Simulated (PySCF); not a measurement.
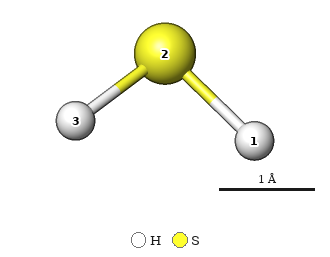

**Figure 1.** The input geometry (ball-and-stick view, seen at a tilt; atoms are numbered from 1 in the order of the input).

# Run report: H2S, geometry relaxation

System: H2S.
Method: RKS PBE0-D4/def2-TZVP, density fitting (PySCF 2.14.0).

Input file
```python
import json, numpy as np
from pyscf import gto, scf, dft, mp, cc
EV, BOHR = 27.211386245988, 0.529177210903
mol = gto.M(atom="""
H 1.957486 1.836439 0.581292
S 2.558853 1.306154 -0.494452
H 1.600310 1.759233 -1.316750
""", basis="def2-tzvp", charge=0, spin=0, max_memory=8670, verbose=0)
def mean_field(mol, dm=None):
    mf = dft.RKS(mol, xc="pbe0").density_fit()
    mf.conv_tol = 1e-9; mf.grids.level = 4
    mf.kernel(dm0=dm)
    if not mf.converged: mf = mf.newton().run(mf.mo_coeff, mf.mo_occ)
    assert mf.converged
    return mf
def d4(mol):
    from pyscf.dispersion.dftd4 import DFTD4Dispersion
    real = gto.M(atom=[(mol.atom_pure_symbol(i), mol.atom_coord(i)) for i in range(3)], unit='B', charge=mol.charge, spin=None, basis='def2-svp', verbose=0)
    r = DFTD4Dispersion(real, xc="pbe0", atm=True).get_dispersion(grad=True); return r["energy"], r["gradient"]
def energy_and_gradient(mol, dm=None):
    mf = mean_field(mol, dm); e, g = d4(mol)
    return mf, (mf.e_tot + e) * EV, (mf.nuc_grad_method().kernel()[:3] + g) * EV / BOHR
out = {}
# rational-function steps on a BFGS-updated Hessian; the first Hessian (eV/A^2) comes from GFN2-xTB
H = np.load("h0.npy"); x = mol.atom_coords(unit="A").ravel(); dm = old = None; trust = 0.2; steps = []
for it in range(90):
    mol.set_geom_(x.reshape(-1, 3), unit="A"); mf, e, g = energy_and_gradient(mol, dm); g = g.ravel(); dm = mf.make_rdm1()
    print(f"relax step {it + 1}: E = {e:.6f} eV, largest force component {abs(g).max():.4f} eV/A", flush=True); steps.append([e, x.reshape(-1, 3).tolist(), (-g).reshape(-1, 3).tolist()])
    if abs(g).max() < 0.008: out['converged'] = True; break
    if old is not None:
        s, z = x - old[0], g - old[1]
        if s @ z > 1e-8: H = H + np.outer(z, z) / (s @ z) - np.outer(H @ s, H @ s) / (s @ H @ s)
        trust = max(0.03, trust / 2) if e > old[2] + 1e-4 else min(0.35, trust * 1.3)
    w, V = np.linalg.eigh(H); w = np.maximum(abs(w), 0.08); f = V.T @ g; M = np.diag(np.append(w, 0.0)); M[-1, :-1] = M[:-1, -1] = f
    dx = V @ (-f / (w - np.linalg.eigvalsh(M)[0])); big = np.linalg.norm(dx.reshape(-1, 3), axis=1).max(); dx *= min(1, trust / big)
    old = (x, g, e); x = x + dx
out.update(energy=e, forces=steps[-1][2], positions=steps[-1][1], steps=steps)
out['s2'] = mf.spin_square()[0]; out['nelec'] = mol.nelec
print(f"Total energy {out['energy']:.6f} eV, <S^2> {out['s2']:.4f}")
json.dump(out, open("out.json", "w"), default=float)
```

Run as:
```bash
OMP_NUM_THREADS=4 python run.py
```

Output
```
relax step 1: E = -10864.463234 eV, largest force component 0.0206 eV/A
relax step 2: E = -10864.463253 eV, largest force component 0.0043 eV/A
Total energy -10864.463253 eV, <S^2> 0.0000
```

Trajectory as extended XYZ (Å, eV, eV/Å), 2 frames, from step=1 to step=2
```
3
Properties=species:S:1:pos:R:3:forces:R:3 step=1 energy=-10864.46323
H     1.9575    1.8364    0.5813    0.0099  -0.0060  -0.0002
S     2.5589    1.3062   -0.4945   -0.0206   0.0128   0.0020
H     1.6003    1.7592   -1.3168    0.0107  -0.0068  -0.0017
3
Properties=species:S:1:pos:R:3:forces:R:3 step=2 energy=-10864.46325
H     1.9581    1.8362    0.5823   -0.0017   0.0013   0.0017
S     2.5579    1.3067   -0.4942    0.0043  -0.0026  -0.0002
H     1.6007    1.7589   -1.3178   -0.0026   0.0014  -0.0014
```

Summary

```json
{"quantity": "outcome", "value": "converged"}
{"quantity": "total energy", "value": "−10864.4633 eV"}
{"quantity": "largest force (length of the vector) at the end", "value": "0.005 eV/Å"}
{"quantity": "hardware", "value": "4 threads of Arm Neoverse V2, 23 GiB of memory available, shared host"}
{"quantity": "wall time", "value": "1.7 s (CPU time 3.8 s)"}
{"quantity": "peak memory", "value": "0.47 GiB"}
```
